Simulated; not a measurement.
Run report: TiNH$_{3}$ClF$_{3}$, geometry relaxation

TiNH$_{3}$ClF$_{3}$, computed with RKS LDA/def2-SVP.

The input holds or restrains some coordinates. It belongs to a series of runs on one base structure; here: pulled along the bonds that form and break, towards end A. Figures and captions count atoms from 1; the log counts them from 0 in places.

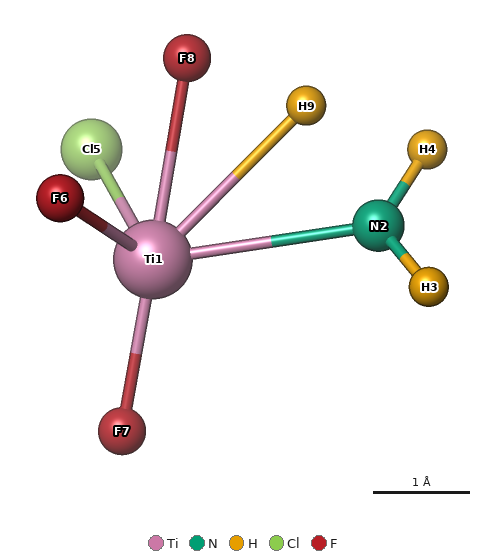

Figure 1. The input geometry (ball-and-stick view, seen at a tilt; atoms are numbered from 1 in the order of the input). Sticks mark near contacts.

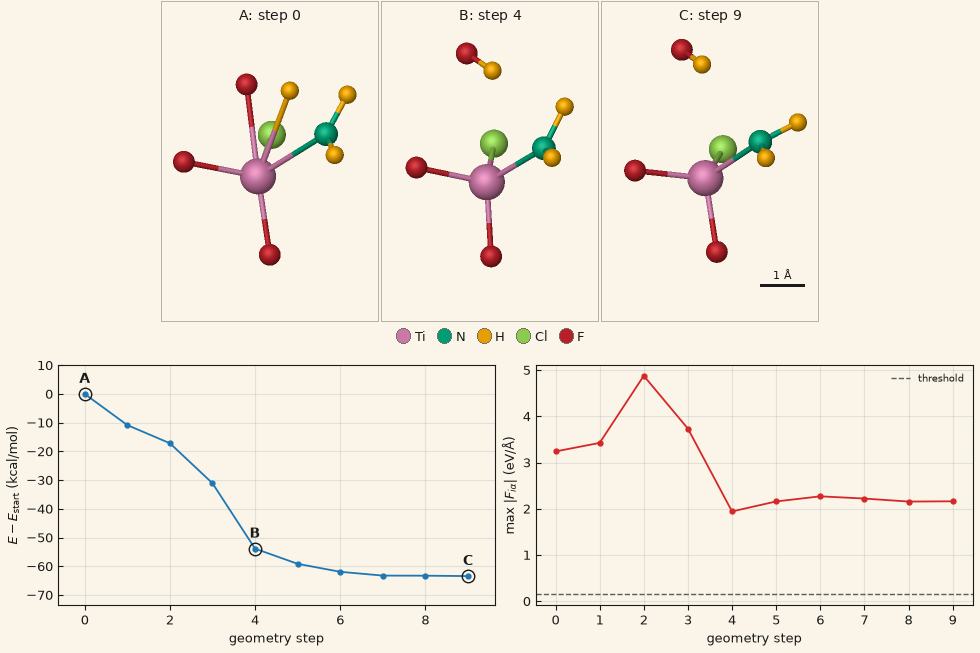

Figure 2. Frames of the restrained relaxation (ball-and-stick view, seen at a tilt) above the curves, on which the letters mark them (the first geometry is step 0 here and step 1 in the log).

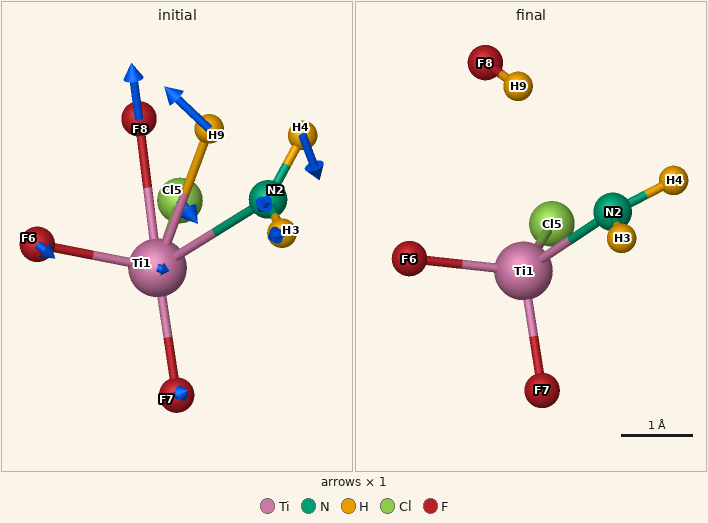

Figure 3. Before (left) and after (right) the restrained relaxation, at one scale (ball-and-stick view, seen at a tilt). The blue arrows give the displacements, at true length. The atom that moves furthest after the best rigid fit is H9 (0.89 Å). Largest moves by element: H 0.89 Å, F 0.87 Å, Cl 0.44 Å, N 0.33 Å, Ti 0.18 Å. Distances before and after: Ti1–F8 2.130 → 3.018 Å, Ti1–H9 2.283 → 2.814 Å, Ti1–N2 2.410 → 1.992 Å, F8–H9 1.351 → 0.936 Å. New bonds form: F8–H9 (1.35 → 0.94 Å). Bonds break: Ti1–F8 (2.13 → 3.02 Å). Among the angles that change: H3–N2–H4 120.0° → 111.1°, Cl5–Ti1–F6 109.5° → 116.5°, F6–Ti1–F7 109.5° → 103.5°. After 9 geometry steps the energy has fallen by 63.4 kcal/mol. Largest force component: 3.2 eV/Å at the start, 2.2 eV/Å at the end. (Atoms are counted from 1 in the order of the input.)

The input and output of the run follow.

### Input
```yaml
crystal:
  periodic: [false, false, false]
  atoms:
    - { symbol: Ti, position_ang: [0.0, 0.0, 0.0] }
    - { symbol: "N", position_ang: [0.0, 0.0, 2.41] }
    - { symbol: H, position_ang: [-0.877, -0.2713, 2.94] }
    - { symbol: H, position_ang: [0.877, 0.2713, 2.94] }
    - { symbol: Cl, position_ang: [2.2349, 0.0, -0.7892] }
    - { symbol: F, position_ang: [-0.8619, 1.4933, -0.6094] }
    - { symbol: F, position_ang: [-0.8619, -1.4933, -0.6094] }
    - { symbol: F, position_ang: [1.1171, 1.6846, 0.6716] }
    - { symbol: H, position_ang: [0.7449, 1.1233, 1.8426] }
basis:
  gaussian: { orbitals: def2-SVP }
hamiltonian:
  xc: lda
relax:
  f_tol: 0.15
  max_steps: 25
  restrain:
    - { distance: [0, 7], at: 3.03, k: 30.0 }
    - { distance: [8, 1], at: 2.26, k: 30.0 }
    - { distance: [0, 1], at: 2.06, k: 30.0 }
    - { distance: [8, 7], at: 0.92, k: 30.0 }
```

Command:
```bash
dft run input.yaml --threads 4 --pin off --max-ram 5120MiB --backend cpu --events-out ev --progress --plain --runs-dir out
```

### The program's output
```
The last accepted step is kept in [file] (removed where the run ends without a failure and the disk answers)
Engine: dft, aarch64-unknown-linux-gnu
Functional definition: SPW92
  exchange = slater_x
  correlation = pw_c
1365 factors; their error is unknown
mean field evaluation 1: about -45143.5662 eV, gradient 8.3e1 eV
mean field evaluation 2: about -44540.1273 eV, gradient 4.7e2 eV
mean field evaluation 4: about -45083.8892 eV, gradient 2.0e2 eV
mean field evaluation 8: about -45157.2894 eV, gradient 3.0e-2 eV
mean field -45157.22682198 eV, -1659.4974770400 hartree, gradient 1.0e-5 eV, S^2 0.000000; 0 other end points of the search recorded, 0 dependent functions left out
the calculation of the forces begins
reference -45157.22691746 eV, -1659.4974805489 hartree; 38, 38 occupied and 82, 82 virtual orbitals, 1365 factors
relax step   1: F+E_penalty+E_count = -45157.22682198 eV  Δ(F+E_penalty+E_count) = +0.000e0 eV  max|allowed force component| = 3.241e0 eV/Å  E_restraint = 26.31497373 eV  max|allowed force component, restraints' pulls added| = 2.442e1 eV/Å  Δτ_max = 0.0000 Å  (59 SCF iters, accepted)
  distance Ti 0 - F 7 = 2.1300 Å
  distance H 8 - N 1 = 1.4624 Å
  distance Ti 0 - N 1 = 2.4100 Å
  distance H 8 - F 7 = 1.3509 Å
these checks for a lower state are left out or cut short: starts, cluster_reference, orbital_swaps, neighbouring_geometries, increment
1365 factors; their error is unknown
mean field evaluation 16: about -45157.7528 eV, gradient 8.7e-2 eV
mean field -45157.69647745 eV, -1659.5147365604 hartree, gradient 2.3e-5 eV, S^2 0.000000; 0 other end points of the search recorded, 0 dependent functions left out
[... from here on the field's lines of each further geometry are left out, up to the last ...]
relax step   2: F+E_penalty+E_count = -45157.69647745 eV  Δ(F+E_penalty+E_count) = -4.697e-1 eV  max|allowed force component| = 3.425e0 eV/Å  E_restraint = 12.19411058 eV  max|allowed force component, restraints' pulls added| = 1.752e1 eV/Å  Δτ_max = 0.1949 Å  (41 SCF iters, accepted)
relax step   3: F+E_penalty+E_count = -45157.97061172 eV  Δ(F+E_penalty+E_count) = -2.741e-1 eV  max|allowed force component| = 4.877e0 eV/Å  E_restraint = 4.04297605 eV  max|allowed force component, restraints' pulls added| = 8.635e0 eV/Å  Δτ_max = 0.1947 Å  (42 SCF iters, accepted)
relax step   4: F+E_penalty+E_count = -45158.57442552 eV  Δ(F+E_penalty+E_count) = -6.038e-1 eV  max|allowed force component| = 3.734e0 eV/Å  E_restraint = 0.71929499 eV  max|allowed force component, restraints' pulls added| = 5.423e0 eV/Å  Δτ_max = 0.1949 Å  (40 SCF iters, accepted)
relax step   5: F+E_penalty+E_count = -45159.56238050 eV  Δ(F+E_penalty+E_count) = -9.880e-1 eV  max|allowed force component| = 1.942e0 eV/Å  E_restraint = 0.04884429 eV  max|allowed force component, restraints' pulls added| = 1.127e0 eV/Å  Δτ_max = 0.1948 Å  (40 SCF iters, accepted)
relax step   6: F+E_penalty+E_count = -45159.79105072 eV  Δ(F+E_penalty+E_count) = -2.287e-1 eV  max|allowed force component| = 2.159e0 eV/Å  E_restraint = 0.08647154 eV  max|allowed force component, restraints' pulls added| = 1.324e0 eV/Å  Δτ_max = 0.1949 Å  (38 SCF iters, accepted)
relax step   7: F+E_penalty+E_count = -45159.91156635 eV  Δ(F+E_penalty+E_count) = -1.205e-1 eV  max|allowed force component| = 2.269e0 eV/Å  E_restraint = 0.07765647 eV  max|allowed force component, restraints' pulls added| = 7.264e-1 eV/Å  Δτ_max = 0.1999 Å  (38 SCF iters, accepted)
relax step   8: F+E_penalty+E_count = -45159.96889252 eV  Δ(F+E_penalty+E_count) = -5.733e-2 eV  max|allowed force component| = 2.221e0 eV/Å  E_restraint = 0.08066267 eV  max|allowed force component, restraints' pulls added| = 2.333e-1 eV/Å  Δτ_max = 0.1999 Å  (37 SCF iters, accepted)
relax step   9: F+E_penalty+E_count = -45159.97030504 eV  Δ(F+E_penalty+E_count) = -1.413e-3 eV  max|allowed force component| = 2.156e0 eV/Å  E_restraint = 0.07804599 eV  max|allowed force component, restraints' pulls added| = 5.666e-1 eV/Å  Δτ_max = 0.1214 Å  (33 SCF iters, accepted)
the calculation of the forces begins
reference -45159.97641251 eV, -1659.5985226282 hartree; 38, 38 occupied and 82, 82 virtual orbitals, 1365 factors
relax step  10: F+E_penalty+E_count = -45159.97631441 eV  Δ(F+E_penalty+E_count) = -6.009e-3 eV  max|allowed force component| = 2.162e0 eV/Å  E_restraint = 0.07918664 eV  max|allowed force component, restraints' pulls added| = 4.140e-2 eV/Å  Δτ_max = 0.0375 Å  (31 SCF iters, accepted)
  distance Ti 0 - F 7 = 3.0182 Å
  distance H 8 - N 1 = 2.2450 Å
  distance Ti 0 - N 1 = 1.9918 Å
  distance H 8 - F 7 = 0.9364 Å
1365 factors; their error is unknown
mean field evaluation 96: about -45160.0369 eV, gradient 1.7e-1 eV
mean field -45159.97631441 eV, -1659.5985190231 hartree, gradient 2.6e-5 eV, S^2 0.000000; 1 other end points of the search recorded, 0 dependent functions left out
the calculation of the forces begins
reference -45159.97641251 eV, -1659.5985226282 hartree; 38, 38 occupied and 82, 82 virtual orbitals, 1365 factors
Total energy: -45159.97641251 eV, -1659.5985226282 hartree
Atom 0 at     0.014555    -0.139014     0.105085 Å, force     0.186251     0.353128     2.161690 eV/Å
Atom 1 at     0.022326    -0.081530     2.096077 Å, force     0.160767     0.376117    -2.087015 eV/Å
Atom 2 at    -0.843048    -0.201743     2.639266 Å, force     0.004055     0.009689    -0.003385 eV/Å
Atom 3 at     0.839139    -0.426633     2.620196 Å, force    -0.029382    -0.002592    -0.033133 eV/Å
Atom 4 at     2.010733    -0.424346    -0.656672 Å, force    -0.004744     0.000001     0.004703 eV/Å
Atom 5 at    -0.863901     1.198029    -0.525466 Å, force    -0.005527     0.006621     0.003160 eV/Å
Atom 6 at    -0.933656    -1.495623    -0.356315 Å, force    -0.010457    -0.032446    -0.007743 eV/Å
Atom 7 at     1.348405     2.373380     1.114234 Å, force     0.108948    -0.095288    -0.428225 eV/Å
Atom 8 at     0.778548     2.005380     1.759793 Å, force    -0.409911    -0.615230     0.389947 eV/Å
Dipole moment:    -0.165880    -0.259557     0.615685 e Å
```

### Trajectory as extended XYZ (Å, eV, eV/Å), 10 frames, from step=1 to step=10
```
9
Properties=species:S:1:pos:R:3:forces:R:3 step=1 energy=-45157.22682
Ti    0.0000    0.0000    0.0000    0.9550   2.0715  -0.0042
N     0.0000    0.0000    2.4100    1.6781   1.2688  -2.9303
H    -0.8770   -0.2713    2.9400    1.1970   0.9870  -0.3555
H     0.8770    0.2713    2.9400   -0.9198  -1.6627   0.5189
Cl    2.2349    0.0000   -0.7892   -1.9974  -1.1430  -0.0417
F    -0.8619    1.4933   -0.6094    0.6386  -3.0557   0.5541
F    -0.8619   -1.4933   -0.6094    1.2614   2.2854   1.0325
F     1.1171    1.6846    0.6716   -1.1364  -1.4182   3.2405
H     0.7449    1.1233    1.8426   -1.6764   0.6669  -2.0143
9
Properties=species:S:1:pos:R:3:forces:R:3 step=2 energy=-45157.69648
Ti   -0.0661   -0.0884    0.0390    1.8474   3.1030   0.7738
N    -0.0297   -0.0932    2.3597    2.0977   1.2658  -2.4872
H    -0.8776   -0.2661    2.9382    0.5286   0.4039  -0.1706
H     0.8488    0.2458    2.9293   -1.8727  -1.3761  -0.7459
Cl    2.2045   -0.0126   -0.7857   -2.3516  -0.8901   0.4110
F    -0.8507    1.4517   -0.5995    0.7494  -3.1099   0.8746
F    -0.8660   -1.4982   -0.6099    0.4215   1.0306   0.5420
F     1.1936    1.8031    0.7946   -1.5030  -2.0024   3.4250
H     0.8162    1.2658    1.7304    0.0828   1.5752  -2.6227
9
Properties=species:S:1:pos:R:3:forces:R:3 step=3 energy=-45157.97061
Ti   -0.1227   -0.1732    0.0755    3.0532   4.8771   1.6712
N    -0.0610   -0.1857    2.3030    2.3284   1.4741  -1.7695
H    -0.8770   -0.2666    2.9357    0.1677   0.0525  -0.2331
H     0.8125    0.2294    2.9032   -2.3451  -1.4629  -1.6064
Cl    2.1690   -0.0229   -0.7752   -2.4702  -0.8160   0.6821
F    -0.8390    1.4076   -0.5835    0.7289  -3.1257   1.0779
F    -0.8724   -1.5024   -0.6108   -0.7642  -0.9061  -0.3514
F     1.2570    1.9038    0.8991   -0.3738  -0.3465   0.5633
H     0.9066    1.4179    1.6491   -0.3248   0.2536  -0.0342
9
Properties=species:S:1:pos:R:3:forces:R:3 step=4 energy=-45158.57443
Ti   -0.1283   -0.2137    0.1187    2.7205   3.7337   1.2859
N    -0.0807   -0.2432    2.2275    1.7954   1.5600  -0.9314
H    -0.8689   -0.2734    2.9099    0.1172  -0.1228  -0.6130
H     0.7567    0.1894    2.8428   -1.8214  -1.3303  -1.7375
Cl    2.0887   -0.0518   -0.7481   -2.2383  -0.6537   0.8387
F    -0.8248    1.3235   -0.5480    0.5475  -2.4074   1.0105
F    -0.8931   -1.5246   -0.6104   -0.6335  -0.6765  -0.1809
F     1.3503    2.0575    0.9742    0.5176   0.8096  -1.0988
H     0.9734    1.5443    1.6296   -1.0051  -0.9126   1.4264
9
Properties=species:S:1:pos:R:3:forces:R:3 step=5 energy=-45159.56238
Ti   -0.0512   -0.2167    0.1202    0.3410   0.8041   1.9420
N    -0.0786   -0.2354    2.1349    1.0975   1.0410  -0.5998
H    -0.8700   -0.2920    2.8149    0.1263  -0.0731  -0.7574
H     0.7320    0.1062    2.7553   -0.8352  -0.7715  -1.1266
Cl    1.9538   -0.1297   -0.6784   -0.1186  -0.2902   0.1139
F    -0.8273    1.2081   -0.4738   -0.0643  -0.3671   0.1586
F    -0.9174   -1.5277   -0.5662   -0.1060  -0.0895   0.1026
F     1.4367    2.2190    1.0405    0.2650   0.2377  -0.5061
H     0.9952    1.6759    1.6486   -0.7057  -0.4914   0.6727
9
Properties=species:S:1:pos:R:3:forces:R:3 step=6 energy=-45159.79105
Ti   -0.0318   -0.1992    0.1034    0.1250   0.3073   2.1587
N    -0.0554   -0.1912    2.0969    1.1179   0.7186  -0.6641
H    -0.8708   -0.2592    2.7395    0.1526  -0.0078  -0.5299
H     0.7979   -0.0435    2.7259   -0.9462  -0.4089  -1.0735
Cl    1.9685   -0.2058   -0.6705    0.1058  -0.1868  -0.0423
F    -0.8680    1.1836   -0.4773   -0.1290   0.0182  -0.0267
F    -0.9358   -1.5331   -0.5029    0.0318   0.0348   0.0974
F     1.4844    2.2300    1.0776   -0.5733  -0.5368   0.4270
H     0.8841    1.8263    1.7036    0.1155   0.0615  -0.3466
9
Properties=species:S:1:pos:R:3:forces:R:3 step=7 energy=-45159.91157
Ti    0.0045   -0.1864    0.0945    0.1498   0.1767   2.2690
N     0.0041   -0.1798    2.0866    0.6517   0.5465  -1.3283
H    -0.8246   -0.2502    2.7018    0.0795  -0.0236  -0.2989
H     0.8636   -0.1576    2.6898   -0.5484  -0.1431  -0.6381
Cl    1.9966   -0.4034   -0.6832    0.0464  -0.0614  -0.0122
F    -0.7784    1.2284   -0.4833   -0.1085   0.0628  -0.0631
F    -0.9953   -1.4760   -0.4545    0.0541   0.0627   0.0678
F     1.3637    2.3118    1.1278   -0.0867  -0.2788  -0.0908
H     0.7390    1.9212    1.7166   -0.2378  -0.3419   0.0945
9
Properties=species:S:1:pos:R:3:forces:R:3 step=8 energy=-45159.96889
Ti    0.0245   -0.1540    0.1040    0.1012   0.2802   2.2213
N     0.0391   -0.0908    2.0934    0.2255   0.2461  -1.9333
H    -0.8093   -0.2827    2.6462    0.0660   0.0187  -0.0480
H     0.8926   -0.3440    2.6236   -0.2333   0.0802  -0.1812
Cl    2.0082   -0.5036   -0.6480    0.0698  -0.0143  -0.0389
F    -0.7757    1.2383   -0.5106   -0.0364   0.0644  -0.0381
F    -1.0024   -1.4483   -0.3746    0.0438   0.0095   0.0362
F     1.3310    2.3617    1.1477    0.2326  -0.0769  -0.4425
H     0.6651    2.0312    1.7145   -0.4692  -0.6078   0.4245
9
Properties=species:S:1:pos:R:3:forces:R:3 step=9 energy=-45159.97031
Ti    0.0176   -0.1441    0.1073    0.1628   0.4148   2.1561
N     0.0307   -0.0838    2.0974    0.1668   0.3578  -2.0874
H    -0.8348   -0.2128    2.6371   -0.0142   0.0092   0.0221
H     0.8497   -0.4210    2.6235   -0.0372  -0.0060  -0.0354
Cl    2.0058   -0.4501   -0.6549    0.0658  -0.0085  -0.0154
F    -0.8347    1.2070   -0.5284   -0.0224   0.0105   0.0029
F    -0.9496   -1.4826   -0.3620   -0.0391  -0.0766  -0.0044
F     1.3144    2.3891    1.1142    0.4487   0.1436  -0.8137
H     0.7740    2.0063    1.7621   -0.7313  -0.8447   0.7752
9
Properties=species:S:1:pos:R:3:forces:R:3 step=10 energy=-45159.97631
Ti    0.0146   -0.1390    0.1051    0.1863   0.3531   2.1617
N     0.0223   -0.0815    2.0961    0.1608   0.3761  -2.0870
H    -0.8430   -0.2017    2.6393    0.0041   0.0097  -0.0034
H     0.8391   -0.4266    2.6202   -0.0294  -0.0026  -0.0331
Cl    2.0107   -0.4243   -0.6567   -0.0047   0.0000   0.0047
F    -0.8639    1.1980   -0.5255   -0.0055   0.0066   0.0032
F    -0.9337   -1.4956   -0.3563   -0.0105  -0.0324  -0.0077
F     1.3484    2.3734    1.1142    0.1089  -0.0953  -0.4282
H     0.7785    2.0054    1.7598   -0.4099  -0.6152   0.3899
```

### Results in brief

| quantity | value |
| --- | --- |
| outcome | converged under the restraints of the input |
| total energy | −45159.9764 eV |
| mean-field energy | −45159.9764 eV |
| largest force (length of the vector) at the end, held atoms and coordinates included | 2.198 eV/Å |
| hardware | 4 threads of Arm Neoverse V2, 24 GiB of memory available, shared host |
| wall time | 12 s (CPU time 44 s) |
| peak memory | 0.19 GiB |
